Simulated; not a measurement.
# CsSbSe3 (model cell, started as cubic perovskite with Sb in the octahedra), mode at Γ of 65.7i cm⁻¹, pattern of space group no. 38: energy from the parent against largest atomic shift, fitted and tested on a withheld row

System: CsSbSe3 (model cell, started as cubic perovskite with Sb in the octahedra), mode at Γ of 65.7i cm⁻¹, pattern of space group no. 38, 1 Cs, 1 Sb and 3 Se in the cell. Cell as run: a = 5.382, b = 5.382, c = 5.382 Å, angles 90.0, 90.0, 90.0°, 5 atoms. From the study “CsSbSe3 (model cell, started as cubic perovskite with Sb in the octahedra): following an unstable mode”.

Method: DFT PBEsol, scalar-relativistic, plane waves, PAW; PAW set soft_1. Settings shared by all rows: cutoff 420 eV, Methfessel-Paxton occupations, smearing width 0.2 eV. Each path keeps the symmetry of its pattern, so a lower phase may lie along a pattern not tried. Spin-orbit coupling is left out, which can matter for the heavy elements here. The starting cell was built on a prototype and not taken from a measurement, so the phase need not exist.

Results; the value marked ? is withheld:

```csv
largest atomic shift (Å),energy from the parent (meV/atom)
0,0.00
0.04,-0.62
0.08,-2.43
0.14,-7.12
0.22,-15.88
0.32,-27.38
0.45,-33.72
0.6,?
```

Fit the rows given and predict the energy from the parent at largest atomic shift = 0.6 Å.

**Law.** Measured from the parent, where it is zero, the energy is expanded in even powers of the amplitude, as for a mode whose two signs are alike. In symbols, E = c2 u² + c4 u⁴ + c6 u⁶, with energy from the parent in meV/atom.

**Fit.** Least squares on 6 rows gives c2 = -386.843, c4 = 1247.51 and c6 = -787.625.

```
largest atomic shift (Å)  computed      fit  computed − fit
                    0.04     -0.62   -0.616          -0.004
                    0.08     -2.43   -2.425          -0.005
                    0.14     -7.12   -7.109          -0.011
                    0.22    -15.88  -15.890           0.010
                    0.32    -27.38  -27.377          -0.003
                    0.45    -33.72  -33.720           0.000
```

The quadratic term is negative, so the parent is unstable along this mode; the fit's minimum lies at u = 0.435 Å, 33.9 meV/atom down.

**Prediction.** At largest atomic shift = 0.6 Å the law predicts -14.334 meV/atom. The computed value is -14.08 meV/atom, 0.254 above the prediction (1.8 % of it). The row lies beyond the fitted rows, so this is an extrapolation. The miss is 37 times the rms residual of the fit, 0.007.

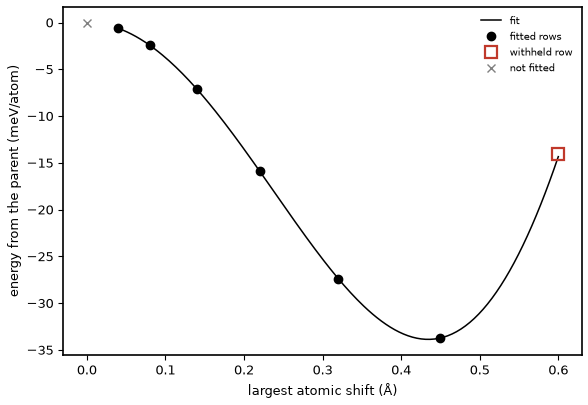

The rows, the fitted law and the withheld row.

Measured cost of this study's runs, whether or not they are used above (PBEsol, CsSbSe3, cutoff 420 eV), all on 4 threads of Arm Neoverse V2, shared host:

| run | atoms | k-mesh | q-mesh | runs | wall time |
| --- | --- | --- | --- | --- | --- |
| SCF | 5 | 4×4×4 | – | 1 | 1.5 s |
| cell relaxation | 5 | 4×4×4 | – | 1 | 4.3 s |
| cell relaxation | 5 | 8×8×8 | – | 4 | 10 s to 2.6 min each |
| DFPT phonons | 5 | 8×8×8 | – | 1 | 88 s |
| DFPT phonons | 5 | 8×8×8 | 2×2×2 | 1 | 6.7 min |
| SCF | 10 | 8×8×4 | – | 8 | 14 to 21 s each |
| cell relaxation | 10 | 8×8×4 | – | 2 | 37 to 98 s each |
| DFPT phonons | 10 | 8×8×4 | – | 1 | 14 min |
| SCF | 5 | 8×8×8 | – | 25 | 3.2 to 16 s each |
| cell relaxation | 5 | 8×8×6 | – | 1 | 38 s |
| DFPT phonons | 5 | 8×8×6 | – | 1 | 2.6 min |
| cell relaxation | 5 | 9×9×9 | – | 1 | 59 s |
| DFPT phonons | 5 | 9×9×9 | – | 1 | 6.4 min |

[Logs are printed without paths, hosts, clocks, repeated set-up lines and the standing remarks that a program may print on its own settings, such as how far it seeks lower states.]

[Hosts, paths, dates, database ids (printed as entryN), source tags and the programs' standing remarks are cut or masked in the printed files.]
